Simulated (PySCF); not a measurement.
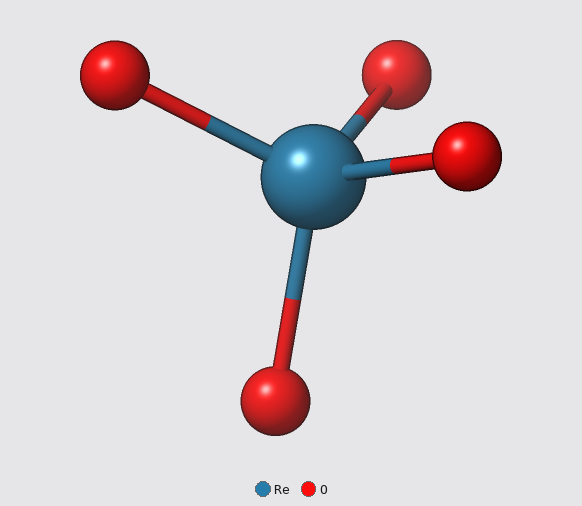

The species has charge −1 and is a spin singlet. The computed structure is the end point of a PBE/def2-SVPD with core potentials optimisation. Properties computed with RKS-based PBE, Re def2-SVPD with ECP60, O def2-SVPD; scalar-relativistic core potentials; density fitting (PySCF 2.14.0).

What does the calculation give?

The species is ReO4(-).
- HOMO energy (Kohn–Sham orbital): −2.38 eV
- mean static polarisability: 60.8 bohr³

The search tried a few shapes and spins; others may lie lower.

Time and hardware: the PySCF run behind this (5 atoms in its input) needed 15 s (wall time) on 4 threads (processor not recorded).
